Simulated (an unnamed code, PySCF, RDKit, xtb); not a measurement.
# Solving CH4NSe−, step by step, part 2 of 2

Task: start from the formula CH4NSe− (charge -1), draw up candidate structures, narrow them down in stages, and characterise the one that lies lowest at 298.15 K.

xtb, the unnamed code and PySCF; isolated molecules. The steps go on from the part before.

## (11) c363a at CCSD(T)/def2-SVPD

Input file input.yaml:

```yaml
crystal:
  periodic: [false, false, false]
  atoms:
    - {symbol: C, position_ang: [-1.802259, 0.817237, 0.347165]}
    - {symbol: "N", position_ang: [-2.881278, 1.158080, -0.554651]}
    - {symbol: Se, position_ang: [-2.232158, 1.545514, -2.357040]}
    - {symbol: H, position_ang: [-2.214230, 0.534597, 1.338948]}
    - {symbol: H, position_ang: [-1.141041, -0.007801, -0.007455]}
    - {symbol: H, position_ang: [-1.157090, 1.699993, 0.486219]}
    - {symbol: H, position_ang: [-3.462529, 0.331236, -0.682807]}
basis:
  gaussian:
    orbitals: def2-SVPD
total_charge: -1
correlation:
  method: ccsd_t
  frozen_orbitals: {H: 0, C: 1, "N": 1, Se: 9}
```

Started as:

```
$ dft run input.yaml --threads 2 --pin off --max-ram 4350MiB --events-out events.jsonl --progress --plain --runs-dir runs
```

The log of the run, cut to the lines that bear on the results:

```text
Warning: RAYON_NUM_THREADS=2 ignored (pool sized by the plan → 2); use --threads N
Functional definition: HF
  name "HF"
[...]
1104 factors; integrals over basis functions are off by at most 1.1e-3 eV
[...]
mean field -67868.42736925 eV, -2494.1187029474 hartree, gradient 1.2e-6 eV, S^2 0.000000; 1 other end points of the search recorded, 0 dependent functions left out
11 core orbitals not correlated: weight in the atoms' cores, before any rotation towards them, 1.000 or more for the frozen orbitals, at most 0.000 for the correlated occupied ones
reference -67868.42736925 eV, -2494.1187029474 hartree; 15, 15 occupied and 87, 87 virtual orbitals, 1104 factors
second order -15.97871882 eV of doubles, -0.00000000 eV of singles
cycle   1  -16.12011581 eV  change   -1.4e-1 eV  update   9.5e-2
[...]
cycle  10  -16.63427737 eV  change    1.4e-5 eV  update   2.8e-5
perturbative correction -0.57326942 eV, -0.0210672626 hartree
Total energy: -67885.63491603 eV, -2494.7510686281 hartree
```

Wall time 12 s (2 threads of Arm Neoverse V1, shared host); peak memory 0.56 GiB.

## (12) Putting it together

Energies in kcal/mol from c365a; G adds the thermal terms to the CCSD(T)/def2-SVPD + MP2/def2-TZVPPD - MP2/def2-SVPD energy. The columns left of the relaxed level are at the tight-binding geometries.

```csv
label,SMILES,spin,GFN2-xTB,HF/STO-3G,r2SCAN-D4/def2-SVPD,"r2SCAN-D4/def2-SVPD, relaxed",HF/def2-SVPD,MP2/def2-SVPD,CCSD(T)/def2-SVPD + MP2/def2-TZVPPD - MP2/def2-SVPD,G,share at equilibrium,T1
c365a,NC[Se-],singlet,0.0,0.0,0.0,0.0,0.0,0.0,0.0,0.0,100.0 %,0.011
c363a,CN[Se-],singlet,11.2,3.3,15.6,16.3,15.7,16.2,15.0,13.7,< 0.1 %,0.012
c366a,C[Se][NH-],singlet,49.4,61.3,46.5,45.3,56.3,47.5,39.1,34.6,< 0.1 %,0.017
```

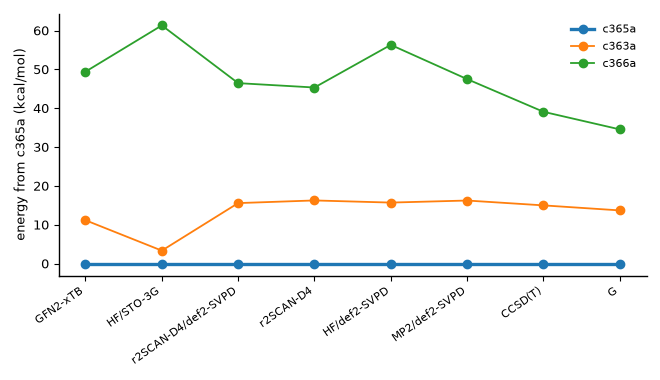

The finalists at each level, measured from c365a.

Lowest found: c365a, `NC[Se-]`, a singlet of point group Cs. Bond lengths: C1–N2 1.467 Å, C1–Se3 1.988 Å, N2–H4 1.022 Å, N2–H5 1.022 Å, C1–H6 1.101 Å, C1–H7 1.101 Å. Angles: N2–C1–Se3 115.5°, C1–N2–H4 106.1°, C1–N2–H5 106.1°, N2–C1–H6 107.8°, N2–C1–H7 107.8°, Se3–C1–H6 108.9°, Se3–C1–H7 108.9°, H4–N2–H5 102.5°, H6–C1–H7 107.5°.

```xyz
7

C    -1.8332    0.4672    0.0340
N    -3.1053    1.1261   -0.2803
Se   -0.2038    1.3834   -0.6416
H    -3.0208    2.0855    0.0630
H    -3.1161    1.2539   -1.2946
H    -1.8689   -0.5516   -0.3826
H    -1.7628    0.3743    1.1291
```

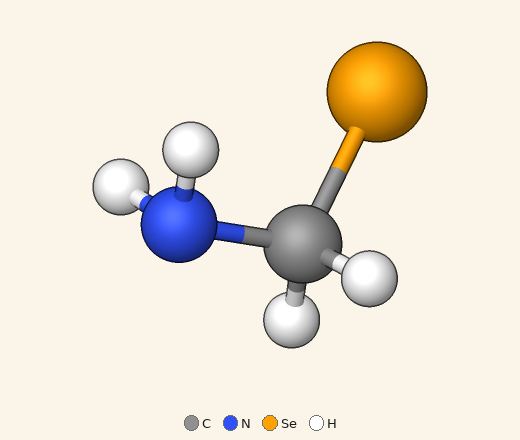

The lowest structure found, seen from a chosen angle (carbon grey, nitrogen blue, selenium orange, hydrogen white).

## (13) Density, orbitals and dipole (PBE0/def2-TZVPD)

Input file input.yaml:

```yaml
crystal:
  periodic: [false, false, false]
  atoms:
    - symbol: C
      position_ang: [-1.833210, 0.467168, 0.034015]
    - symbol: N
      position_ang: [-3.105300, 1.126140, -0.280300]
    - symbol: Se
      position_ang: [-0.203831, 1.383413, -0.641568]
    - symbol: H
      position_ang: [-3.020759, 2.085481, 0.062974]
    - symbol: H
      position_ang: [-3.116078, 1.253927, -1.294635]
    - symbol: H
      position_ang: [-1.868884, -0.551595, -0.382632]
    - symbol: H
      position_ang: [-1.762750, 0.374316, 1.129077]
basis:
  gaussian: {orbitals: def2-TZVPD}
total_charge: -1
hamiltonian: {xc: pbe0}
output: {forces: true, orbitals: {seedname: orbitals}}
```

Started as:

```
$ dft run input.yaml --threads 2 --pin off --max-ram 4350MiB --events-out events.jsonl --progress --plain --runs-dir runs
```

The log of the run, cut to the lines that bear on the results:

```text
Warning: RAYON_NUM_THREADS=2 ignored (pool sized by the plan → 2); use --threads N
Functional definition: PBE0
  name "PBE0"
[...]
1010 factors; their error is unknown
[...]
mean field -67933.12659107 eV, -2496.4963554949 hartree, gradient 3.7e-5 eV, S^2 0.000000; 0 other end points of the search recorded, 0 dependent functions left out
[...]
reference -67933.12663152 eV, -2496.4963569812 hartree; 26, 26 occupied and 141, 141 virtual orbitals, 1010 factors
Total energy: -67933.12663152 eV, -2496.4963569812 hartree
Atom 0 at    -1.833210     0.467168     0.034015 Å, force     0.080412    -0.098688     0.054784 eV/Å
Atom 1 at    -3.105300     1.126140    -0.280300 Å, force     0.099109     0.187983    -0.122109 eV/Å
Atom 2 at    -0.203831     1.383413    -0.641568 Å, force    -0.221406    -0.130626     0.095545 eV/Å
Atom 3 at    -3.020759     2.085481     0.062974 Å, force    -0.003003    -0.203637    -0.053487 eV/Å
Atom 4 at    -3.116078     1.253927    -1.294635 Å, force     0.015160    -0.045260     0.205128 eV/Å
Atom 5 at    -1.868884    -0.551595    -0.382632 Å, force     0.028083     0.260231     0.098046 eV/Å
Atom 6 at    -1.762750     0.374316     1.129077 Å, force     0.001645     0.029997    -0.277909 eV/Å
Dipole moment:    -0.379289    -0.065235     0.066578 e Å
```

It took 3.6 s on 2 threads of Arm Neoverse V1, shared host.

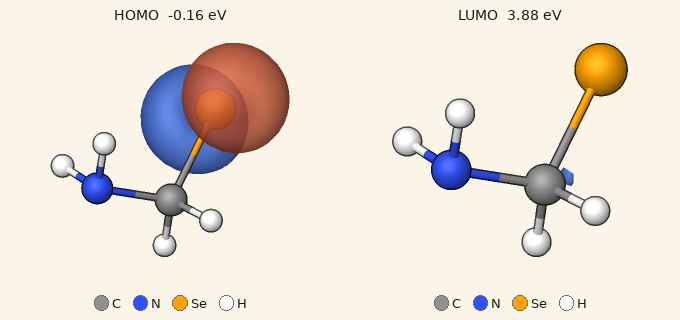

Frontier orbitals of this run, surfaces at ±0.2 Å^-3/2.

## (14) Frequencies after a tight-binding relaxation (GFN2-xTB)

Input file start.xyz:

```xyz
7
c365a
C     -1.833210     0.467168     0.034015
N     -3.105300     1.126140    -0.280300
Se    -0.203831     1.383413    -0.641568
H     -3.020759     2.085481     0.062974
H     -3.116078     1.253927    -1.294635
H     -1.868884    -0.551595    -0.382632
H     -1.762750     0.374316     1.129077
```

Started as:

```
$ xtb start.xyz --gfn 2 --ohess tight --chrg -1
```

The log of the run, cut to the lines that bear on the results:

```text
* xtb version 6.7.1
[...]
          :  # basis functions                  22          :
[...]
          :  # electrons                        20          :
[...]
          :  Hamiltonian                  GFN2-xTB          :
[...]
          :  net charge                         -1          :
          :  unpaired electrons                  0          :
[...]
   *** convergence criteria satisfied after 11 iterations ***
[...]
   *** GEOMETRY OPTIMIZATION CONVERGED AFTER 6 ITERATIONS ***
[...]
   *** convergence criteria satisfied after 3 iterations ***
[...]
         ::                     SUMMARY                     ::
         :::::::::::::::::::::::::::::::::::::::::::::::::::::
         :: total energy             -10.508377339653 Eh    ::
         :: gradient norm              0.000311916264 Eh/a0 ::
         :: HOMO-LUMO gap              4.720734533601 eV    ::
         ::.................................................::
         :: SCC energy               -10.594494637223 Eh    ::
         :: -> isotropic ES            0.125475193048 Eh    ::
         :: -> anisotropic ES         -0.000049207489 Eh    ::
         :: -> anisotropic XC          0.007965147342 Eh    ::
         :: -> dispersion             -0.003284808709 Eh    ::
         :: repulsion energy           0.086117297570 Eh    ::
         :: add. restraining           0.000000000000 Eh    ::
         :: total charge              -1.000000000000 e     ::
         :::::::::::::::::::::::::::::::::::::::::::::::::::::
[...]
        10        2.0000           -0.1860204              -5.0619 (HOMO)
        11                         -0.0125366              -0.3411 (LUMO)
[...]
     #   Z          covCN         q      C6AA      α(0)
     1   6          3.717     0.171    17.962     6.054
     2   7          2.640    -0.342    28.793     7.969
     3  34          0.973    -1.116   266.533    28.611
     4   1          0.860     0.142     1.459     1.892
     5   1          0.860     0.142     1.459     1.892
     6   1          0.925     0.001     3.035     2.724
     7   1          0.925     0.001     3.035     2.724
[...]
          | TOTAL ENERGY              -10.508377339653 Eh   |
          | TOTAL ENTHALPY            -10.450037075824 Eh   |
          | TOTAL FREE ENERGY         -10.482223536590 Eh   |
          | GRADIENT NORM               0.000311916797 Eh/α |
[...]
```

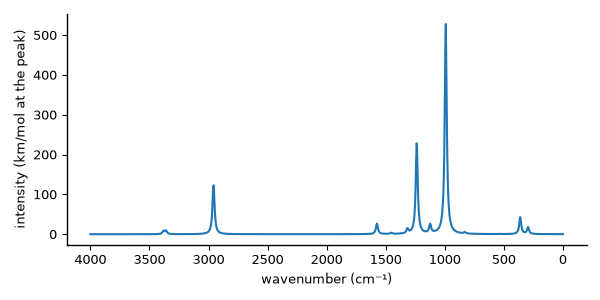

Harmonic infrared spectrum, unscaled, lines broadened by 10 cm⁻¹.

## (15) Electronic excitations (TD-PBE0/def2-SVPD)

An in-house driver calls PySCF's response routines at TD-PBE0/def2-SVPD; it has no typed input.

The log of the run:

```text
coarse grid: 27520 points
cycle   1  E = -2496.0343895464  dE = -8.625e-01  |g| = 4.015e-01  |ddm| = 3.107e+00
cycle   2  E = -2496.0040202380  dE =  3.037e-02  |g| = 5.494e-01  |ddm| = 3.321e+00
cycle   3  E = -2496.1057142371  dE = -1.017e-01  |g| = 7.439e-02  |ddm| = 1.573e+00
cycle   4  E = -2496.1061544877  dE = -4.403e-04  |g| = 2.229e-02  |ddm| = 1.229e-01
cycle   5  E = -2496.1062300473  dE = -7.556e-05  |g| = 1.104e-02  |ddm| = 8.704e-02
cycle   6  E = -2496.1062651120  dE = -3.506e-05  |g| = 1.274e-03  |ddm| = 2.006e-02
cycle   7  E = -2496.1062655718  dE = -4.598e-07  |g| = 6.225e-04  |ddm| = 2.924e-03
final grid: 56768 points
cycle   8  E = -2496.1062666669  dE =  8.571e-08  |g| = 9.081e-04  |ddm| = 5.156e-03
cycle   9  E = -2496.1062664328  dE =  2.340e-07  |g| = 1.318e-03  |ddm| = 2.681e-03
cycle  10  E = -2496.1062668822  dE = -4.494e-07  |g| = 5.602e-05  |ddm| = 1.674e-03
cycle  11  E = -2496.1062668832  dE = -1.066e-09  |g| = 1.025e-05  |ddm| = 1.025e-04
cycle  12  E = -2496.1062668832  dE = -1.592e-11  |g| = 2.889e-06  |ddm| = 1.622e-05
converged SCF energy = -2496.1062668832

Static polarisability (au): isotropic 81.425, principal 74.845 75.654 93.775

Singlet excitations
state   eV       nm        f      main configurations
  1   3.4076    363.8   0.00207   H->L 0.99
  2   3.5122    353.0   0.00813   H-1->L 0.98
  3   3.9101    317.1   0.10197   H->L+1 0.99
  4   4.0433    306.6   0.14682   H-1->L+1 0.91
  5   4.1513    298.7   0.00748   H->L+2 0.98
  6   4.2242    293.5   0.00898   H->L+3 0.51, H-1->L+2 0.48
  7   4.3262    286.6   0.00318   H-1->L+3 0.99
  8   4.7123    263.1   0.01899   H-1->L+2 0.44, H->L+3 0.43

Triplet excitations (Tamm-Dancoff, eV): 3.2145 3.3090 3.6761
```

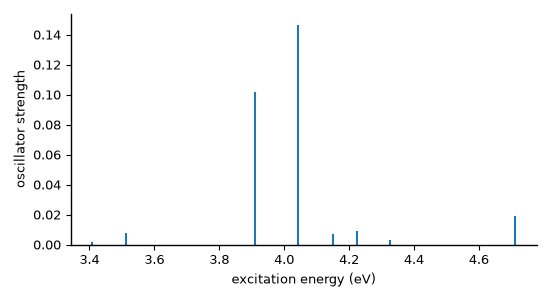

Vertical excitations as sticks.

The roots found:

```csv
excited state,energy (eV),strength
1,3.408,0.0021
2,3.512,0.0081
3,3.910,0.1020
4,4.043,0.1468
5,4.151,0.0075
6,4.224,0.0090
7,4.326,0.0032
8,4.712,0.0190
```

## (16) NMR shieldings (GIAO PBE0/pcSseg-1)

An in-house driver calls PySCF's response routines at GIAO PBE0/pcSseg-1; it has no typed input.

The log of the run:

```text
coarse grid: 27520 points
cycle   1  E = -2496.1148172944  dE = -9.615e-01  |g| = 6.858e-01  |ddm| = 2.338e+00
cycle   2  E = -2496.1434119755  dE = -2.859e-02  |g| = 3.561e-01  |ddm| = 1.345e+00
cycle   3  E = -2496.1709556940  dE = -2.754e-02  |g| = 1.653e-01  |ddm| = 6.785e-01
cycle   4  E = -2496.1754789510  dE = -4.523e-03  |g| = 2.409e-02  |ddm| = 1.215e-01
cycle   5  E = -2496.1755866253  dE = -1.077e-04  |g| = 1.074e-02  |ddm| = 3.503e-02
cycle   6  E = -2496.1756075657  dE = -2.094e-05  |g| = 9.538e-04  |ddm| = 1.043e-02
cycle   7  E = -2496.1756077127  dE = -1.470e-07  |g| = 5.404e-04  |ddm| = 2.015e-03
final grid: 56768 points
cycle   8  E = -2496.1756180179  dE =  1.025e-07  |g| = 8.572e-04  |ddm| = 1.763e-03
cycle   9  E = -2496.1756177253  dE =  2.927e-07  |g| = 1.379e-03  |ddm| = 2.444e-03
cycle  10  E = -2496.1756182145  dE = -4.892e-07  |g| = 3.041e-05  |ddm| = 1.436e-03
cycle  11  E = -2496.1756182148  dE = -3.170e-10  |g| = 4.733e-06  |ddm| = 4.925e-05
converged SCF energy = -2496.1756182148

GIAO shielding tensors (ppm)
atom      isotropic    diamagn.    paramagn.     s11        s22        s33       span
  0 C      133.890     245.762    -111.873     91.211    146.525    163.933     72.722
  1 N      170.652     315.667    -145.016    132.731    145.209    234.015    101.284
  2 Se    1691.861    3002.180   -1310.320    823.007   1505.366   2747.210   1924.203
  3 H       31.687      31.930      -0.243     27.589     31.071     36.401      8.812
  4 H       31.687      31.991      -0.304     27.589     31.071     36.401      8.812
  5 H       27.435      31.435      -4.000     19.234     27.663     35.409     16.176
  6 H       27.435      31.351      -3.915     19.234     27.663     35.410     16.176
```

Isotropic shieldings, averaged over atoms that the bond graph makes equivalent (absolute, not shifts; non-relativistic, which misses 10 ppm and more beside bromine and heavier atoms):

```csv
atoms,shielding (ppm)
C1,133.9
N2,170.7
Se3,1691.9
"H4, H5",31.69
"H6, H7",27.44
```

## (17) One electron fewer at the same geometry (PBE0/def2-TZVPD)

Input file input.yaml:

```yaml
crystal:
  periodic: [false, false, false]
  atoms:
    - {symbol: C, position_ang: [-1.833210, 0.467168, 0.034015]}
    - {symbol: N, position_ang: [-3.105300, 1.126140, -0.280300]}
    - {symbol: Se, position_ang: [-0.203831, 1.383413, -0.641568]}
    - {symbol: H, position_ang: [-3.020759, 2.085481, 0.062974]}
    - {symbol: H, position_ang: [-3.116078, 1.253927, -1.294635]}
    - {symbol: H, position_ang: [-1.868884, -0.551595, -0.382632]}
    - {symbol: H, position_ang: [-1.762750, 0.374316, 1.129077]}
basis:
  gaussian:
    orbitals: def2-TZVPD
magnetization:
  spin_polarized: true
  initial_magnetization: 1
hamiltonian:
  xc: pbe0
```

Started as:

```
$ dft run input.yaml --threads 2 --pin off --max-ram 4350MiB --events-out events.jsonl --progress --plain --runs-dir runs
```

The log of the run:

```text
Warning: RAYON_NUM_THREADS=2 ignored (pool sized by the plan → 2); use --threads N
[... 2 set-up lines as earlier in the session ...]
  parameter a = 0.25
  parameter kappa = 0.804
  parameter beta = 0.06672455060314922
  exchange = (1 - a)*pbe_x(kappa = kappa, mu = beta*pi^2/3) + a*exact_x
  correlation = pbe_c(beta = beta)
1010 factors; their error is unknown
mean field evaluation 1: about -67923.9585 eV, gradient 4.0e1 eV
mean field evaluation 2: about -67896.7987 eV, gradient 7.6e1 eV
mean field evaluation 4: about -67930.6633 eV, gradient 5.2e0 eV
mean field evaluation 8: about -67930.7909 eV, gradient 1.8e-1 eV
mean field evaluation 16: about -67931.0712 eV, gradient 4.1e-4 eV
mean field evaluation 32: about -67931.0712 eV, gradient 1.3e-5 eV
mean field -67931.07123547 eV, -2496.4208225697 hartree, gradient 6.9e-6 eV, S^2 0.754465; 2 other end points of the search recorded, 0 dependent functions left out
reference -67931.07127578 eV, -2496.4208240511 hartree; 26, 25 occupied and 141, 142 virtual orbitals, 1010 factors
Total energy: -67931.07127578 eV, -2496.4208240511 hartree
```

Run time: 18 s. Hardware: 2 threads of Arm Neoverse V1, shared host; peak memory 0.67 GiB.

Difference from the parent: 2.06 eV.

## (18) The triplet at the same geometry (PBE0/def2-TZVPD)

Input file input.yaml:

```yaml
crystal:
  periodic: [false, false, false]
  atoms:
    - {symbol: C, position_ang: [-1.833210, 0.467168, 0.034015]}
    - {symbol: "N", position_ang: [-3.105300, 1.126140, -0.280300]}
    - {symbol: Se, position_ang: [-0.203831, 1.383413, -0.641568]}
    - {symbol: H, position_ang: [-3.020759, 2.085481, 0.062974]}
    - {symbol: H, position_ang: [-3.116078, 1.253927, -1.294635]}
    - {symbol: H, position_ang: [-1.868884, -0.551595, -0.382632]}
    - {symbol: H, position_ang: [-1.762750, 0.374316, 1.129077]}
basis:
  gaussian: {orbitals: def2-TZVPD}
total_charge: -1
magnetization: {spin_polarized: true, initial_magnetization: 2}
hamiltonian: {xc: pbe0}
```

Started as:

```
$ dft run input.yaml --threads 2 --pin off --max-ram 4350MiB --events-out events.jsonl --progress --plain --runs-dir runs
```

The log of the run, cut to the lines that bear on the results:

```text
Warning: RAYON_NUM_THREADS=2 ignored (pool sized by the plan → 2); use --threads N
[... 7 set-up lines as earlier in the session ...]
1010 factors; their error is unknown
mean field evaluation 1: about -67928.2144 eV, gradient 2.0e1 eV
mean field evaluation 2: about -67927.1538 eV, gradient 2.6e1 eV
mean field evaluation 4: about -67929.8509 eV, gradient 1.3e0 eV
mean field evaluation 8: about -67929.8639 eV, gradient 6.5e-2 eV
mean field evaluation 16: about -67930.1443 eV, gradient 1.8e-3 eV
mean field evaluation 32: about -67930.1443 eV, gradient 6.9e-5 eV
mean field evaluation 64: about -67929.8772 eV, gradient 8.6e-1 eV
mean field -67930.14431578 eV, -2496.3867588993 hartree, gradient 7.7e-6 eV, S^2 2.004056; 9 other end points of the search recorded, 0 dependent functions left out
reference -67930.14434819 eV, -2496.3867600906 hartree; 27, 25 occupied and 140, 142 virtual orbitals, 1010 factors
Total energy: -67930.14434819 eV, -2496.3867600906 hartree
```

Wall time 27 s (2 threads of Arm Neoverse V1, shared host); peak memory 0.67 GiB.

It lies 2.98 eV above the singlet.

## (19) Stability of the closed-shell solution (PBE0/def2-SVP)

Input file job.py:

```python
# NC[Se-]
from pyscf import gto, dft

system = gto.Mole()
system.atom = '''
C   -1.833210   0.467168   0.034015
N   -3.105300   1.126140  -0.280300
Se  -0.203831   1.383413  -0.641568
H   -3.020759   2.085481   0.062974
H   -3.116078   1.253927  -1.294635
H   -1.868884  -0.551595  -0.382632
H   -1.762750   0.374316   1.129077
'''
system.verbose = 3
system.max_memory = 3100
system.charge = -1
system.basis = 'def2-svp'
system.build()

mf = dft.RKS(system, xc='pbe0')
mf = mf.density_fit(auxbasis='def2-universal-jkfit')
mf.grids.level = 3
mf.max_cycle = 100
mf.kernel()
if not mf.converged:
    mf = mf.newton().run(mf.mo_coeff, mf.mo_occ)

e_final = mf.e_tot
print(f'total energy: {e_final:.8f} hartree')
mo_i, mo_e, stable_i, stable_e = mf.stability(internal=True, external=True, return_status=True)
print('stable: internal', stable_i, 'external', stable_e)
```

Started as:

```
$ OMP_NUM_THREADS=2 python job.py
```

The log of the run:

```text
converged SCF energy = -2496.07159347439
total energy: -2496.07159347 hartree
<class 'pyscf.df.df_jk.DFRKS'> wavefunction is stable in the internal stability analysis
<class 'pyscf.df.df_jk.DFRKS'> wavefunction is stable in the real -> complex stability analysis
<class 'pyscf.df.df_jk.DFRKS'> wavefunction is stable in the RHF/RKS -> UHF/UKS stability analysis
stable: internal True external True
```

## (20) Results

What follows sums up all 2 parts.

| quantity | value |
| --- | --- |
| lowest structure found | NC[Se-], singlet, Cs |
| next finalist | CN[Se-], singlet, 13.7 kcal/mol higher in G |
| share at equilibrium, among the finalists | 100.0 % |
| funnel | 19 starts, 15 minima at GFN2-xTB, 8 screening runs, 3 relaxed, 3 ranked |
| harmonic wavenumbers, lowest and highest (r2SCAN-D4/def2-SVPD) | 300 and 3511 cm⁻¹ |
| rotational constants, same geometry | 1.104, 0.122, 0.1141 cm⁻¹ |
| HOMO energy (PBE0/def2-TZVPD) | -0.16 eV |
| LUMO energy (PBE0/def2-TZVPD) | 3.88 eV |
| HOMO–LUMO gap (to an unbound level, set by the basis) (PBE0/def2-TZVPD) | 4.04 eV |
| lowest excitation (TD-PBE0/def2-SVPD) | 3.41 eV (f = 0.002) |
| strongest of the states computed, same level | 4.04 eV (f = 0.147) |
| lowest triplet excitation, same level, Tamm-Dancoff | 3.21 eV |
| vertical detachment energy | 2.06 eV |
| vertical triplet less singlet | +2.98 eV |

**Reading.** The lowest structure found is `NC[Se-]`. The margin of 13.7 kcal/mol over the next finalist is beyond the usual error of the last level; it says nothing of structures that weren't ranked. GFN2-xTB, HF/STO-3G, r2SCAN-D4/def2-SVPD, r2SCAN-D4/def2-SVPD, relaxed, HF/def2-SVPD and MP2/def2-SVPD already put its bonding pattern lowest among the structures in one piece. In an anion, excitations above the detachment energy lie in the continuum and hang on the basis, so they needn't be bound states. Lowest found is not proven lowest: the search is finite, and each finalist counts with one conformer. Patterns outside the rules of the enumeration were met only by chance.
